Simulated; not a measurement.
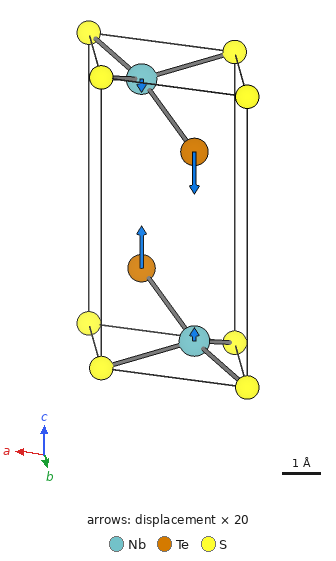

A relaxation of a crystal of Nb₂Te₂S (a generated structure, set up in P-3m1). The starting structure is drawn; blue arrows show the displacements (the part carried along by the change of the cell is left out), 20 times their true length.

The picture is a ball-and-stick view of the cell of the calculation, seen from a free direction.

Computed with DFT PBE, scalar-relativistic, plane waves, PAW. Set-up: plane-wave cutoff 420 eV; k-point mesh 12 × 12 × 6; occupations gaussian; smearing width 0.1 eV; no spin polarisation; cell relaxed at fixed volume; force threshold 0.01 eV/Å; at most 30 steps.

Question: What happened in the run?

Answer: The largest moves relative to the cell, 0.060 Å, are those of Te atoms. Largest moves by element: Te 0.060 Å, Nb 0.020 Å. S stays in place. The drawn cell changes at constant volume: a = b 4.341 → 4.379 Å (+0.9 %), c 8.121 → 7.981 Å (−1.7 %). Among the contacts that change: Nb–Te 2.838 → 2.869 Å, Nb–Te 2.889 → 2.916 Å, Nb–Nb 2.871 → 2.897 Å, Nb–S 2.602 → 2.625 Å. The space group stays P-3m1 (No. 164). After 3 accepted moves (4 points after the start) the energy has fallen by 33.0 meV per cell of the calculation. Largest force component: 0.38 eV/Å at the start, 0.0085 eV/Å at the end. The pressure goes from 2.85 to 0.30 GPa. At 1 point the geometry stayed and the basis and grid were re-selected for the new cell (energy shift of less than 0.05 meV per cell of the calculation at most each time).

Limits of the set-up: layers or molecules are held without a dispersion correction, so their spacing is unreliable.

The PBE fixed-volume relaxation behind this (5 atoms in its input) took 83 s on one thread of Intel Xeon 6975P-C (Granite Rapids), with a peak memory of 0.71 GiB. Command: `dft run input.yaml --threads 1 --pin off --max-ram 3072MiB --backend cpu --events-out ev --progress --plain --runs-dir out`. The host was shared, and the program was a development build.
